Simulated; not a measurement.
**C₂H₁₀AsGa: density, localisation and related maps**

```yaml
atoms:
  - { symbol: C, position_ang: [-1.5624, -0.2714, 0.2688] }
  - { symbol: C, position_ang: [-1.3708, -2.6946, -2.1470] }
  - { symbol: As, position_ang: [0.6292, 0.2450, -2.5064] }
  - { symbol: Ga, position_ang: [-0.4727, -1.5456, -0.7975] }
  - { symbol: H, position_ang: [-0.9529, 0.5095, 0.7494] }
  - { symbol: H, position_ang: [-2.3466, 0.2149, -0.3326] }
  - { symbol: H, position_ang: [-2.0697, -0.8269, 1.0757] }
  - { symbol: H, position_ang: [0.9330, -2.0049, -0.2226] }
  - { symbol: H, position_ang: [-0.6673, -3.1261, -2.8757] }
  - { symbol: H, position_ang: [-1.8568, -3.5387, -1.6289] }
  - { symbol: H, position_ang: [-2.1580, -2.1542, -2.6960] }
  - { symbol: H, position_ang: [1.3272, 1.4781, -1.9735] }
  - { symbol: H, position_ang: [-0.2062, 0.9657, -3.5445] }
  - { symbol: H, position_ang: [1.7343, -0.1778, -3.4504] }
```

Geometry: PBE0-D4/def2-SVP.

All numbers below come from isolated molecule in a Gaussian basis; Kohn-Sham density functional theory, functional PBE0.

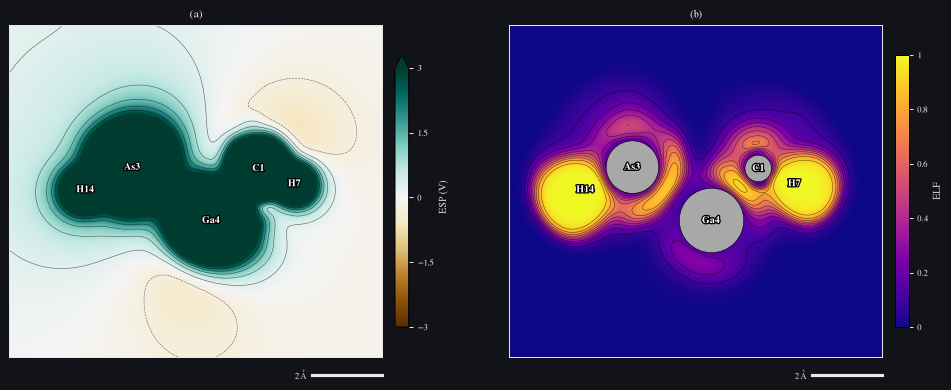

Figure 1. (a) molecular electrostatic potential; (b) ELF on the plane of atoms C1, Ga4 and As3. Grey discs cover the atomic cores in the ELF map.

What do the fields say about this system?

Answer. Atoms in the plane: C, As, Ga and H. C–Ga (1.99 Å): the ELF peaks at about 0.90 in the valence shell of C, 0.7 Å from its nucleus, and is about 0.60 at the midpoint. Ga–As (2.71 Å): the ELF peaks at about 0.90 between the atoms: a shared electron pair. C–H (1.10 Å): the ELF climbs to about 1 towards the hydrogen, as it does in any bond to H: a covalent bond by its length. As–H (1.51 Å): the ELF climbs to about 1 towards the hydrogen. In this plane, outside the dense part of the molecule, the potential is most negative (−0.6 V) near C1.

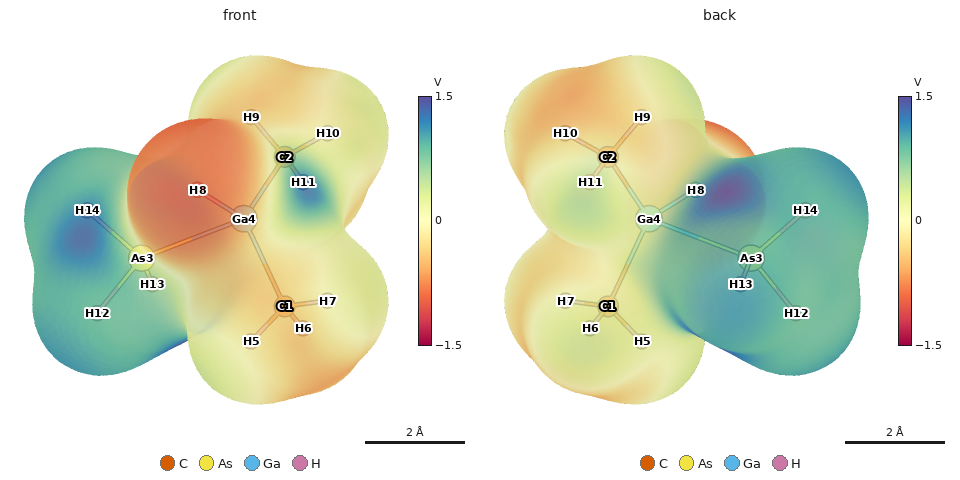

Figure 2. The molecular electrostatic potential painted on the density surface at 0.002 e/bohr³, seen from the front and from behind; red is negative and blue positive.

Where is the surface potential most negative and most positive?

Answer. The most negative region (about −0.9 V) lies over H8, the most positive (about +1.4 V) over As3.

What dipole moment does the calculation give?

Answer. Its dipole moment is 2.99 D.

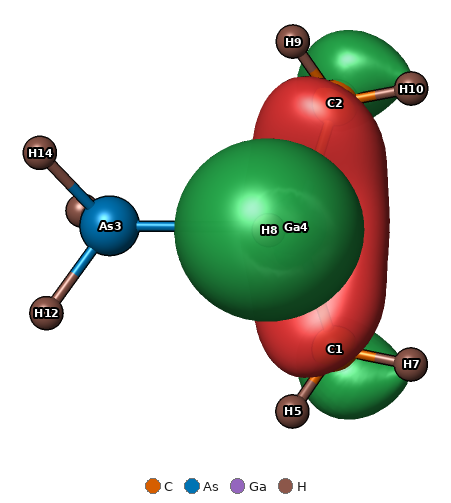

Figure 3. The HOMO−1 at ±0.1 Å⁻³ᐟ² (green and red are the two phases), seen across its widest extent.

Where does this orbital lie, and at what energy?

Answer. Its weight (Hirshfeld) is mainly on H8 (about 35 %), Ga4 (about 30 %), C1 (about 10 %) and C2 (about 10 %). Its energy is −7.39 eV.

Run time: the run behind this (14 atoms in its input) needed 11 s (wall time) on 2 threads of Arm Neoverse V1. Command: `dft run input.yaml --threads 2 --pin off --max-ram 6090MiB --events-out events.jsonl --progress --plain --runs-dir runs`. The host was shared with other jobs. The program was a development build.
